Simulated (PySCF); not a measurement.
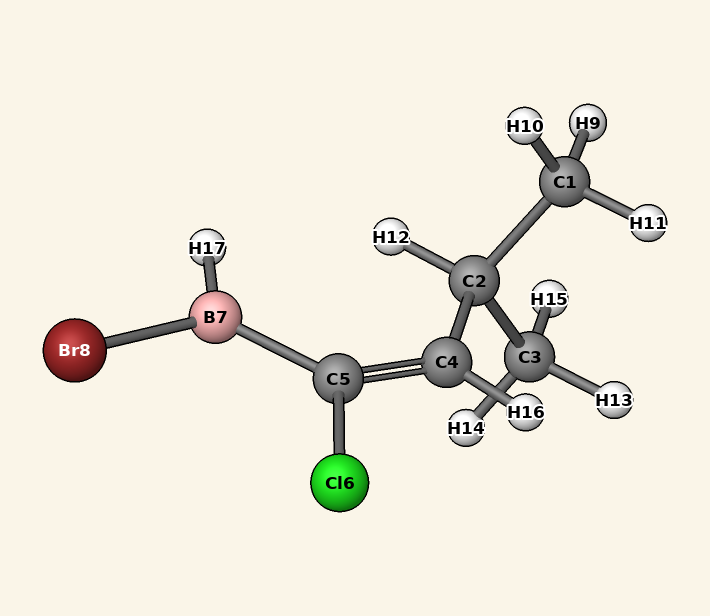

The questions are on isotropic NMR shieldings of the H atoms. Computed geometry: GFN2-xTB optimisation. No frequency run is at hand to confirm it as a minimum. Method: GIAO PBE0/pcSseg-1 NMR shielding, non-relativistic, gas phase (PySCF 2.14.0).

Give the isotropic NMR shieldings of the H atoms atom by atom.

```json
{"atom": "H9", "σ (ppm)": "30.43"}
{"atom": "H10", "σ (ppm)": "30.56"}
{"atom": "H11", "σ (ppm)": "30.74"}
{"atom": "H12", "σ (ppm)": "28.50"}
{"atom": "H13", "σ (ppm)": "30.77"}
{"atom": "H14", "σ (ppm)": "30.53"}
{"atom": "H15", "σ (ppm)": "30.43"}
{"atom": "H16", "σ (ppm)": "24.43"}
{"atom": "H17", "σ (ppm)": "24.39"}
```

The geometry is semi-empirical. Around B, Br such bond lengths and angles can be off by a tenth of an ångström or more and by several degrees, and values that hang on the shape move with them.

Run time: the PBE0/pcSseg-1 NMR shielding run behind this (17 atoms in its input) needed 95 s of wall time on one thread of Arm Neoverse N1, with a peak memory of 1 GiB. The host was shared with other jobs, which can slow a run.
